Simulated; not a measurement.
**One shape, several levels: doublet [AlH3]−**

We compute a comparison of 6 runs (UB2PLYP/3-21G, UHSE06/3-21G, UPBE/3-21G, U-r2SCAN0/6-31G*, UBHLYP/6-31G*, RPA@PBE/6-31G*) of doublet [AlH3]−. 

Program for the calculation: unnamed code.

### 1 Starting point

[AlH3]− has 4 atoms, charge -1, and is taken as a doublet. SMILES of the parent species: `[AlH3]`. The coordinates come from a PBE0-D4/def2-TZVP relaxation. That shape belongs to the parent species and isn't relaxed for this state.

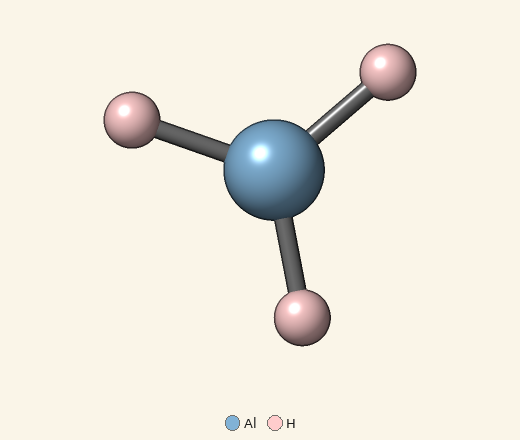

Viewed from a chosen angle; aluminium light blue, hydrogen pink.

### 2 The energy at UB2PLYP/3-21G (run 1)

Contents of molecule.yaml:

```yaml
crystal:
  periodic: [false, false, false]
  atoms:
    - {symbol: Al, position_ang: [0.013700, -0.014800, -0.005100]}
    - {symbol: H, position_ang: [0.633200, 0.670900, 1.283600]}
    - {symbol: H, position_ang: [-1.340800, -0.832000, 0.105100]}
    - {symbol: H, position_ang: [0.749400, 0.115700, -1.403900]}
basis:
  gaussian:
    orbitals: 3-21G.json
hamiltonian:
  xc: {name: B2PLYP}
magnetization:
  spin_polarized: true
  initial_magnetization: 1
accuracy: high
correlation:
  frozen_orbitals: {Al: 5, H: 0}
total_charge: -1
```

The basis set 3-21G is read from a file made from the Basis Set Exchange's data (not shown).

Run with:

```
$ dft run molecule.yaml --threads 1 --pin off --max-ram 2610MiB --events-out events.jsonl --progress --plain --runs-dir runs
```

Output:

```text
Warning: RAYON_NUM_THREADS=1 ignored (pool sized by the plan → 1); use --threads N
Functional definition: B2PLYP
  name "B2PLYP"
  parameter a = 0.53
  parameter c = 0.27
  exchange = (1 - a)*b88_x + a*exact_x
  correlation = (1 - c)*lyp_c + c*(mp2_os + mp2_ss)
374 factors; integrals over basis functions are off by at most 2.6e-9 eV
mean field evaluation 1: about -6603.2798 eV, gradient 4.0e0 eV
mean field evaluation 2: about -6603.2791 eV, gradient 4.0e0 eV
mean field evaluation 4: about -6603.4868 eV, gradient 4.1e-1 eV
mean field evaluation 8: about -6603.4909 eV, gradient 6.2e-3 eV
mean field evaluation 16: about -6603.4909 eV, gradient 1.2e-7 eV
mean field -6603.49094975 eV, -242.6738163963 hartree, gradient 1.5e-8 eV, S^2 0.755475; 0 other end points of the search recorded, 0 dependent functions left out
5 core orbitals not correlated: weight in the atoms' cores, before any rotation towards them, 1.000 or more for the frozen orbitals, at most 0.000 for the correlated occupied ones
reference -6603.49097102 eV, -242.6738171781 hartree; 4, 3 occupied and 10, 11 virtual orbitals, 374 factors
second order -1.56005404 eV of doubles, -0.00000000 eV of singles
Total energy: -6603.91218561 eV, -242.6892965288 hartree
```

Run time: 1.1 s. Hardware: 1 thread of Arm Neoverse V2, shared host; peak memory 0.11 GiB.

### 3 The energy at UHSE06/3-21G (run 2)

Contents of input.yaml:

```yaml
crystal:
  periodic: [false, false, false]
  atoms:
    - {symbol: Al, position_ang: [0.013700, -0.014800, -0.005100]}
    - {symbol: H, position_ang: [0.633200, 0.670900, 1.283600]}
    - {symbol: H, position_ang: [-1.340800, -0.832000, 0.105100]}
    - {symbol: H, position_ang: [0.749400, 0.115700, -1.403900]}
basis:
  gaussian: {orbitals: 3-21G.json}
accuracy: high
hamiltonian: {xc: hse06}
magnetization: {spin_polarized: true, initial_magnetization: 1}
total_charge: -1
```

The basis set 3-21G is read from a file made from the Basis Set Exchange's data (not shown).

Run with:

```
$ dft run input.yaml --threads 1 --pin off --max-ram 2610MiB --events-out events.jsonl --progress --plain --runs-dir runs
```

Output:

```text
Warning: RAYON_NUM_THREADS=1 ignored (pool sized by the plan → 1); use --threads N
Functional definition: HSE06
  name "HSE06"
  parameter a = 0.25
  parameter omega = 0.11/bohr
  exchange = pbe_x - a*pbe_x_sr(omega) + a*exact_x_sr(omega)
  correlation = pbe_c
374 factors; integrals over basis functions are off by at most 2.6e-9 eV
76 factors; integrals over basis functions are off by at most 1.3e-9 eV
mean field evaluation 1: about -6604.3204 eV, gradient 4.2e0 eV
mean field evaluation 2: about -6604.4500 eV, gradient 2.1e0 eV
mean field evaluation 4: about -6604.4877 eV, gradient 2.7e-1 eV
mean field evaluation 8: about -6604.4857 eV, gradient 1.3e-2 eV
mean field evaluation 16: about -6604.4857 eV, gradient 2.7e-8 eV
mean field -6604.48569482 eV, -242.7103726033 hartree, gradient 7.8e-9 eV, S^2 0.754351; 0 other end points of the search recorded, 0 dependent functions left out
reference -6604.48569821 eV, -242.7103727279 hartree; 9, 8 occupied and 10, 11 virtual orbitals, 374 factors
Total energy: -6604.48569821 eV, -242.7103727279 hartree
```

Run time: 1.4 s. Hardware: 1 thread of Arm Neoverse V2, shared host; peak memory 0.11 GiB.

Runs 3 to 5 aren't shown in full; the table further down has their settings and results.

### 4 A single-point energy at RPA@PBE/6-31G(d) (spherical functions) (run 6)

Contents of job.yaml:

```yaml
crystal:
  periodic: [false, false, false]
  atoms:
    - {symbol: Al, position_ang: [0.013700, -0.014800, -0.005100]}
    - {symbol: H, position_ang: [0.633200, 0.670900, 1.283600]}
    - {symbol: H, position_ang: [-1.340800, -0.832000, 0.105100]}
    - {symbol: H, position_ang: [0.749400, 0.115700, -1.403900]}
basis:
  gaussian:
    orbitals: 6-31G_st_-spherical.json
total_charge: -1
magnetization:
  spin_polarized: true
  initial_magnetization: 1
hamiltonian:
  xc: pbe
correlation:
  method: rpa
  frozen_orbitals: {Al: 5, H: 0}
accuracy: high
```

The basis set 6-31G* is read from a file made from the Basis Set Exchange's data (not shown).

Run with:

```
$ dft run job.yaml --threads 1 --pin off --max-ram 2610MiB --events-out events.jsonl --progress --plain --runs-dir runs
```

Output:

```text
Warning: RAYON_NUM_THREADS=1 ignored (pool sized by the plan → 1); use --threads N
Functional definition: PBE
  name "PBE"
  parameter kappa = 0.804
  parameter beta = 0.06672455060314922
  exchange = pbe_x(kappa = kappa, mu = beta*pi^2/3)
  correlation = pbe_c(beta = beta)
453 factors; integrals over basis functions are off by at most 3.6e-9 eV
mean field evaluation 1: about -6639.9245 eV, gradient 6.3e0 eV
mean field evaluation 2: about -6639.9234 eV, gradient 6.3e0 eV
mean field evaluation 4: about -6640.2742 eV, gradient 3.7e-1 eV
mean field evaluation 8: about -6640.2758 eV, gradient 1.4e-3 eV
mean field evaluation 16: about -6640.2758 eV, gradient 2.7e-8 eV
mean field -6640.27584443 eV, -244.0256363423 hartree, gradient 2.8e-8 eV, S^2 0.753569; 0 other end points of the search recorded, 0 dependent functions left out
5 core orbitals not correlated: weight in the atoms' cores, before any rotation towards them, 1.000 or more for the frozen orbitals, at most 0.000 for the correlated occupied ones
reference -6628.22824689 eV, -243.5828952988 hartree; 4, 3 occupied and 15, 16 virtual orbitals, 453 factors
Total energy: -6632.20221411 eV, -243.7289359004 hartree
```

Wall time 1.4 s (1 thread of Arm Neoverse V2, shared host); peak memory 0.12 GiB.

### 5 Overview of the runs

```tsv
run	level	frozen core orbitals	energy (Eh)	⟨S²⟩	wall time
1	UB2PLYP/3-21G	5	-242.689297	0.755	1.1 s
2	UHSE06/3-21G	–	-242.710373	0.754	1.4 s
3	UPBE/3-21G	–	-242.684273	0.753	0.98 s
4	U-r2SCAN0/6-31G* (spherical functions)	–	-244.143288	0.758	3.3 s
5	UBHLYP/6-31G* (spherical functions)	–	-244.168223	0.754	1.5 s
6	RPA@PBE/6-31G* (spherical functions)	5	-243.728936	0.754	1.4 s
```

### 6 Outcome

```
                                quantity          value
                     run 6: total energy  -243.72894 Eh
 run 6: RPA correlation energy (valence)     -146.0 mEh
run 6: ⟨S²⟩ of the reference determinant          0.754
```

Totals of different functionals can't be ranked against each other. All runs together took 9.8 s, the longest 3.3 s.
